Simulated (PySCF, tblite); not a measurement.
# ethyl vinyl sulfide (C₄H₈S): isotopologues and vibrational averages

Aim: rotational constants, zero-point energies and shieldings of isotopologues of ethyl vinyl sulfide (C₄H₈S) (`C=CSCC`).

Computed with tblite 0.8.0 (tight binding) and PySCF 2.14.0 (DFT, with response routines of our own); each step states its level. Atoms count from 0 throughout.

### 1 The molecule as given

13 atoms, charge 0, multiplicity 1; geometry from: force field or distance geometry start.

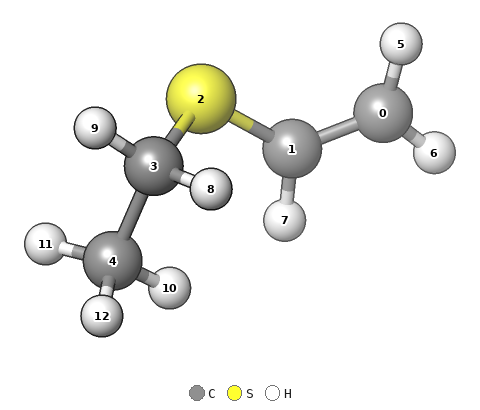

The starting geometry (carbon grey, sulfur yellow, hydrogen white), atoms numbered.

### 2 GFN2-xTB relaxation, lowest of a short conformer search

The job: settings as JSON, then the geometry in Å.

```
{"job": {"xc": "GFN2-xTB", "basis": "xTB", "kind": "relax"}, "charge": 0, "multiplicity": 1}
C      2.737700     0.050400     0.033900
C      1.457900    -0.323000    -0.283000
S      0.266500     0.599900    -1.027100
C     -1.265900     0.900100    -0.089500
C     -1.878900    -0.536700     0.109400
H      3.058500     1.064200    -0.216700
H      3.382600    -0.626300     0.522900
H      1.246500    -1.350700     0.068400
H     -1.070200     1.302700     0.932800
H     -1.970000     1.502900    -0.656700
H     -1.050000    -1.175400     0.472700
H     -2.276100    -0.918600    -0.867800
H     -2.656300    -0.487700     0.929800
```

Command:

```
OMP_NUM_THREADS=1 python ens_run.py task.json out
```

The driver reads the study from task.json and runs its stages one after another.

The log of the run:

```text
step      E/eV     max force
  0    -430.33780    4.393
  1    -430.73214    2.087
  2    -430.84012    1.201
  3    -430.89504    0.539
  4    -430.93139    0.578
  5    -430.97550    0.716
  6    -431.00452    0.631
  7    -431.02523    0.385
  8    -431.04101    0.321
  9    -431.05416    0.307
 10    -431.06331    0.193
 11    -431.06848    0.185
 12    -431.07235    0.196
 13    -431.07610    0.165
 14    -431.07988    0.199
 15    -431.08318    0.162
 16    -431.08573    0.143
 17    -431.08798    0.159
 18    -431.09064    0.178
 19    -431.09401    0.175
 20    -431.09752    0.185
 21    -431.10070    0.207
 22    -431.10378    0.187
 23    -431.10696    0.177
 24    -431.11021    0.189
 25    -431.11276    0.120
 26    -431.11419    0.097
 27    -431.11511    0.085
 28    -431.11617    0.122
 29    -431.11742    0.117
 30    -431.11855    0.094
 31    -431.11947    0.087
 32    -431.12050    0.111
 33    -431.12207    0.167
 34    -431.12430    0.176
 35    -431.12661    0.155
 36    -431.12850    0.096
 37    -431.13021    0.142
 38    -431.13239    0.190
 39    -431.13508    0.174
 40    -431.13752    0.129
 41    -431.13916    0.146
 42    -431.14085    0.185
 43    -431.14311    0.175
 44    -431.14957    0.186
 45    -431.15188    0.118
 46    -431.15463    0.148
 47    -431.15823    0.159
 48    -431.16126    0.128
 49    -431.16612    0.140
 50    -431.16896    0.143
 51    -431.17086    0.140
 52    -431.17208    0.141
 53    -431.17408    0.096
 54    -431.17590    0.145
 55    -431.17753    0.148
 56    -431.17913    0.089
 57    -431.18047    0.080
 58    -431.18143    0.080
 59    -431.18220    0.092
 60    -431.18293    0.067
 61    -431.18354    0.066
 62    -431.18409    0.067
 63    -431.18475    0.084
 64    -431.18569    0.133
 65    -431.18708    0.112
 66    -431.18908    0.102
 67    -431.19055    0.104
 68    -431.19197    0.132
 69    -431.19419    0.194
 70    -431.19251    0.315
 71    -431.19810    0.139
 72    -431.19951    0.114
 73    -431.20185    0.160
 74    -431.20299    0.092
 75    -431.20568    0.092
 76    -431.20767    0.092
 77    -431.20881    0.078
 78    -431.20934    0.063
 79    -431.20963    0.057
 80    -431.20989    0.027
 81    -431.21005    0.029
 82    -431.21024    0.028
 83    -431.21030    0.026
 84    -431.21042    0.018
 85    -431.21050    0.025
 86    -431.21058    0.030
 87    -431.21068    0.033
 88    -431.21085    0.039
 89    -431.21107    0.044
 90    -431.21132    0.036
 91    -431.21151    0.041
 92    -431.21168    0.035
 93    -431.21186    0.039
 94    -431.21207    0.041
 95    -431.21228    0.048
 96    -431.21245    0.048
 97    -431.21257    0.034
 98    -431.21265    0.018
 99    -431.21270    0.017
100    -431.21272    0.010
101    -431.21274    0.012
102    -431.21276    0.013
103    -431.21280    0.019
104    -431.21285    0.026
105    -431.21294    0.032
106    -431.21307    0.037
107    -431.21326    0.035
108    -431.21349    0.041
109    -431.21374    0.035
110    -431.21393    0.032
111    -431.21405    0.033
112    -431.21413    0.028
113    -431.21418    0.020
114    -431.21422    0.014
115    -431.21425    0.010
116    -431.21426    0.008
117    -431.21427    0.006
118    -431.21427    0.005
```

Relaxing gained 0.876 eV and moved the atoms by 0.67 Å on average (rms).

### 3 Tight optimisation and Hessian

The job: settings as JSON, then the geometry in Å.

```
{"job": {"xc": "PBE0", "basis": "pcSseg-1", "grid": 2, "temperatures": [100, 700], "kind": "geom"}, "charge": 0, "multiplicity": 1}
C      2.662811    -0.131890    -0.199823
C      1.419143     0.140253     0.158003
S      0.294481     1.052669    -0.834495
C     -1.255531     0.762915     0.091345
C     -1.778661    -0.648234    -0.098637
H      3.057828     0.182052    -1.149809
H      3.324412    -0.673057     0.453813
H      1.009277    -0.165692     1.108768
H     -1.059967     0.984931     1.140986
H     -1.958154     1.496728    -0.301997
H     -1.057466    -1.380209     0.260066
H     -1.967757    -0.840657    -1.152107
H     -2.707968    -0.777865     0.452975
```

The log of the run:

```text
step   0  E = -15103.1640224 eV  max force = 0.42145
step   1  E = -15103.1965869 eV  max force = 0.16016
step   2  E = -15103.1979498 eV  max force = 0.02188
step   3  E = -15103.1972573 eV  max force = 0.24048
step   4  E = -15103.1995324 eV  max force = 0.04891
step   5  E = -15103.2001528 eV  max force = 0.03329
step   6  E = -15103.2003239 eV  max force = 0.13203
step   7  E = -15103.2009556 eV  max force = 0.03023
step   8  E = -15103.2011336 eV  max force = 0.02200
step   9  E = -15103.2012885 eV  max force = 0.02115
step  10  E = -15103.2013099 eV  max force = 0.00877
step  11  E = -15103.2013121 eV  max force = 0.00237
step  12  E = -15103.2013126 eV  max force = 0.00184
step  13  E = -15103.2013127 eV  max force = 0.00039
step  14  E = -15103.2013127 eV  max force = 0.00039
step  15  E = -15103.2013127 eV  max force = 0.00028
harmonic wavenumbers (cm-1): 66.3 112.8 189.3 275.4 336.6 419.5 616.3 680.2 734.4 778.6 912.0 992.3 996.9 1030.3 1073.2 1088.8 1275.0 1289.6 1309.2 1402.6 1408.8 1462.2 1479.5 1488.7 1670.9 3047.1 3061.9 3115.2 3128.7 3146.4 3149.1 3163.6 3252.1
```

It took 16 min on 1 thread of Arm Neoverse V1, shared host; peak memory 0.68 GiB.

### 4 Displacements along the modes, parent

The job: settings as JSON, then the geometry in Å.

```
{"job": {"xc": "PBE0", "basis": "pcSseg-1", "grid": 2, "temperatures": [100, 700], "kind": "vib", "mass_numbers": [12, 12, 32, 12, 12, 1, 1, 1, 1, 1, 1, 1, 1]}, "charge": 0, "multiplicity": 1}
C      2.599973    -0.204154    -0.231522
C      1.435593     0.249777     0.224120
S      0.296276     1.192024    -0.725085
C     -1.261443     0.753549     0.107642
C     -1.735754    -0.662501    -0.151851
H      2.902113    -0.081118    -1.269783
H      3.295013    -0.702767     0.439929
H      1.156019     0.105880     1.269927
H     -1.140651     0.947706     1.180704
H     -1.985313     1.487614    -0.263512
H     -1.008065    -1.398178     0.208122
H     -1.884515    -0.837380    -1.222535
H     -2.686801    -0.848505     0.362933
```

The log of the run:

```text
mode    cm-1    km/mol   phi_rrr   E(+)/cm-1  E(-)/cm-1
  1     66.34     1.54     -19.9      18.44      19.58
  2    112.85     1.66      32.5      27.98      25.79
  3    189.31     0.00     -24.8      38.14      40.08
  4    275.42     0.10     -16.7      55.32      56.78
  5    336.58     1.59     -22.4      59.98      61.47
  6    419.54     0.51     -19.9      74.98      76.36
  7    616.29    16.80      13.2     113.43     112.77
  8    680.24     1.64    -135.5     117.70     127.65
  9    734.41    14.26     112.5     136.48     128.42
 10    778.56     3.23      -9.2     140.89     141.50
 11    911.96    45.61      -6.7     166.55     166.64
 12    992.25     4.86      44.8     180.50     177.31
 13    996.91    46.06      26.3     181.03     179.05
 14   1030.32     3.23      -2.7     185.80     185.82
 15   1073.19     1.59     -47.2     191.64     195.06
 16   1088.77     9.36    -117.1     191.94     200.34
 17   1275.04     4.98      -2.1     229.64     229.95
 18   1289.56    15.95      13.2     233.14     231.91
 19   1309.16     4.41      31.2     237.00     234.93
 20   1402.64     7.95    -113.9     248.80     256.84
 21   1408.81     5.73      52.6     255.75     251.88
 22   1462.21     6.52     -87.2     260.12     266.49
 23   1479.55    15.01      35.7     267.70     265.05
 24   1488.74     4.92     -61.6     265.80     270.22
 25   1670.91    52.08     383.1     315.06     287.50
 26   3047.15    21.25    1075.4     588.99     511.58
 27   3061.93    18.94   -1427.3     503.05     605.59
 28   3115.19     1.84    -740.8     536.58     589.86
 29   3128.73    16.52    -353.9     552.63     577.98
 30   3146.44    12.07    -392.0     554.59     582.67
 31   3149.11     5.84    1122.8     610.54     529.92
 32   3163.60     1.10    1110.5     611.24     531.40
 33   3252.11     2.04    -206.3     580.95     595.68
```

It took 16 min on 1 thread of Arm Neoverse V1, shared host; peak memory 0.68 GiB.

### 5 Displacements along the modes, 13C at atom 4

The job, as its differences from that of step 4:

```diff
@@ -1,2 +1,2 @@
-{"job": {"xc": "PBE0", "basis": "pcSseg-1", "grid": 2, "temperatures": [100, 700], "kind": "vib", "mass_numbers": [12, 12, 32, 12, 12, 1, 1, 1, 1, 1, 1, 1, 1]}, "charge": 0, "multiplicity": 1}
+{"job": {"xc": "PBE0", "basis": "pcSseg-1", "grid": 2, "temperatures": [100, 700], "kind": "vib", "mass_numbers": [12, 12, 32, 12, 13, 1, 1, 1, 1, 1, 1, 1, 1]}, "charge": 0, "multiplicity": 1}
 C      2.599973    -0.204154    -0.231522
```

The log of the run:

```text
mode    cm-1    km/mol   phi_rrr   E(+)/cm-1  E(-)/cm-1
  1     65.86     1.49     -19.4      18.17      19.30
  2    112.27     1.69      31.9      28.03      25.85
  3    188.91     0.01     -24.9      38.07      40.03
  4    275.24     0.10     -17.4      55.31      56.81
  5    333.05     1.56     -21.8      59.36      60.81
  6    419.33     0.52     -20.2      74.93      76.34
  7    616.28    16.80      13.2     113.43     112.77
  8    679.07     1.55     134.3     127.39     117.53
  9    734.13    14.25     113.8     136.49     128.32
 10    778.27     3.25      -9.5     140.82     141.45
 11    911.96    45.56      -6.7     166.55     166.64
 12    984.63     5.93     100.3     181.06     173.84
 13    995.54    44.99       6.2     180.80     180.25
 14   1029.15     3.01      -2.4     185.59     185.58
 15   1067.11     0.22     -88.9     189.04     195.44
 16   1081.22    11.56      54.2     196.69     192.83
 17   1269.56     3.96      -2.1     228.67     229.00
 18   1288.25    17.54      10.8     232.82     231.76
 19   1308.04     3.46      32.2     236.84     234.68
 20   1391.93     7.52     110.1     254.77     247.01
 21   1408.80     5.74      52.6     255.75     251.87
 22   1461.90     6.75     -87.4     260.06     266.44
 23   1478.21    14.84      37.5     267.52     264.74
 24   1487.09     4.61     -59.8     265.56     269.86
 25   1670.91    52.10     383.1     315.06     287.50
 26   3043.54    21.64   -1083.4     510.68     588.66
 27   3061.78    18.32    1422.4     605.37     503.19
 28   3112.01     4.09    -586.5     540.72     582.97
 29   3118.65    13.92    -291.8     552.59     573.53
 30   3137.07    14.30    -332.9     554.55     578.41
 31   3149.10     4.78    1136.8     611.09     529.47
 32   3163.60     1.08    1110.6     611.24     531.40
 33   3252.11     2.04    -206.3     580.95     595.68
```

Run time: 17 min. Hardware: 1 thread of Arm Neoverse V1, shared host; peak memory 0.68 GiB.

### 6 Vibrational averages by isotopologue

The job: settings as JSON, then the geometry in Å.

```
{"job": {"xc": "PBE0", "basis": "pcSseg-1", "grid": 2, "temperatures": [100, 700], "kind": "iso"}, "charge": 0, "multiplicity": 1}
C      2.599973    -0.204154    -0.231522
C      1.435593     0.249777     0.224120
S      0.296276     1.192024    -0.725085
C     -1.261443     0.753549     0.107642
C     -1.735754    -0.662501    -0.151851
H      2.902113    -0.081118    -1.269783
H      3.295013    -0.702767     0.439929
H      1.156019     0.105880     1.269927
H     -1.140651     0.947706     1.180704
H     -1.985313     1.487614    -0.263512
H     -1.008065    -1.398178     0.208122
H     -1.884515    -0.837380    -1.222535
H     -2.686801    -0.848505     0.362933
```

The log of the run:

```text
parent
  Be/MHz 7435.503 2392.591 2013.322
  B0/MHz 7545.871 2347.806 1987.193
  ZPE/cm-1 24076.9
  <sigma>(0 K)/ppm 60.715 34.588 402.926 146.605 162.249 25.357 25.439 24.847 28.258 28.417 29.545 29.615 29.484
13C at atom 4
  Be/MHz 7314.711 2347.819 1974.272
  B0/MHz 7424.571 2303.553 1948.484
  ZPE/cm-1 24037.3
  <sigma>(0 K)/ppm 60.714 34.590 402.950 146.614 162.261 25.357 25.439 24.846 28.258 28.418 29.547 29.617 29.486
```

On 1 thread of Arm Neoverse V1, shared host: peak memory 0.68 GiB.

Rotational constants (MHz) at equilibrium and in the ground state:

```csv
isotopologue,Be,B0,zero-point change (cm⁻¹)
parent,"7435.5, 2392.6, 2013.3","7545.9, 2347.8, 1987.2",0.0
13C at atom 4,"7314.7, 2347.8, 1974.3","7424.6, 2303.6, 1948.5",-39.6
```

Shieldings of the first species (ppm): at equilibrium, the vibrational parts at 0 K, and the averages:

```csv
atom,equilibrium,anharmonic,harmonic,0 K,100 K,700 K
C0,64.22,1.21,-4.72,60.72,60.80,61.38
C1,39.14,0.10,-4.65,34.59,34.60,33.61
S2,431.13,-3.59,-24.62,402.93,403.21,392.76
C3,151.27,-0.95,-3.71,146.60,146.62,146.29
C4,166.88,0.46,-5.09,162.25,162.29,162.45
H5,25.81,0.18,-0.64,25.36,25.37,25.45
H6,25.89,0.03,-0.48,25.44,25.44,25.43
H7,25.36,0.08,-0.60,24.85,24.84,24.62
H8,28.94,-0.11,-0.58,28.26,28.27,28.25
H9,29.15,-0.10,-0.63,28.42,28.40,28.18
H10,30.25,0.11,-0.81,29.54,29.53,29.32
H11,30.34,0.08,-0.80,29.61,29.61,29.43
H12,30.20,0.08,-0.79,29.48,29.48,29.37
```

Isotope effects on the shieldings at 0 K (ppb; positive means more shielded):

```csv
atom,13C at atom 4
C0,-1
C1,1
S2,24
C3,10
C4,12
H5,0
H6,0
H7,0
H8,0
H9,1
H10,2
H11,2
H12,2
```

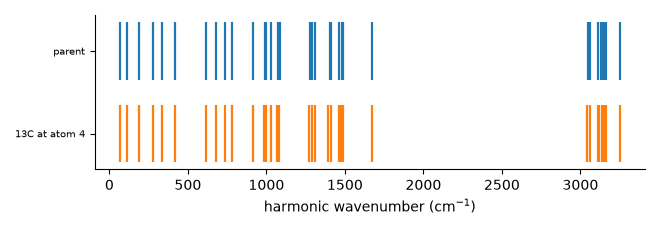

Harmonic wavenumbers of each isotopologue.

### 7 Results

| quantity | value |
| --- | --- |
| point group | C1 |
| B0 of the first species | 7545.9, 2347.8, 1987.2 MHz |
| zero-point energy | 24077 cm⁻¹ |
| zero-point change of σ(S2) | -28.21 ppm |

**Reading.** Zero-point motion changes the shielding of S2 most, by -28.21 ppm. The largest secondary isotope effect is 24 ppb on S2, 2 bonds from the change (13C at atom 4). The job flags a low mode; perturbation theory is less sure for low modes. Internal rotors are held in one well.
